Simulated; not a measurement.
# Structure of ScI₃

ScI₃ in the tetragonal space group P4/mbm, with a = 7.701 Å and c = 5.686 Å. This is the relaxed structure, by PBEsol.

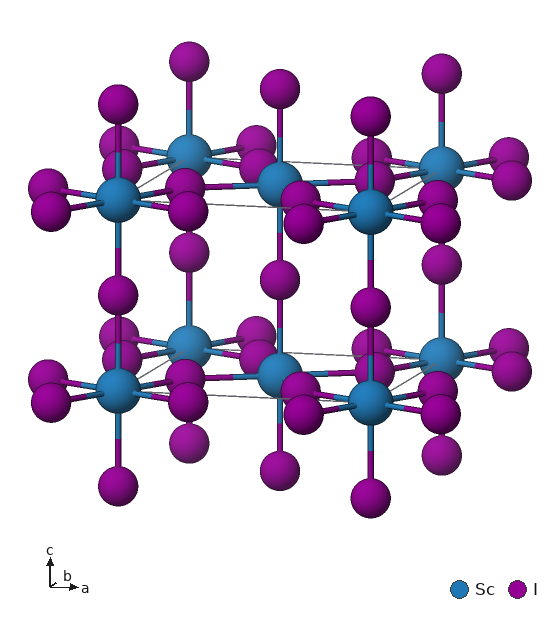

Atoms beyond the cell are drawn where they complete the neighbours of those inside.

**How many I atoms surround each Sc, and how are they arranged?** Six I, at the corners of a regular octahedron, 2.84–2.85 Å away.

**And seen from I: to which atoms is it bound?** To two Sc.

**Which formula do these two numbers give?** Each Sc has 6 bonds to I and each I has 2 to Sc, so there are 6/2 = 3 I for each Sc: ScI₃.

The structure was constructed for the calculation and doesn't come from an experiment.

Measured cost: 11 s on 4 threads of Intel Xeon 6975P-C (Granite Rapids), shared host (cell relaxation, PBEsol, ScI3, 8 atoms, k-mesh 4×4×6, cutoff 420 eV).
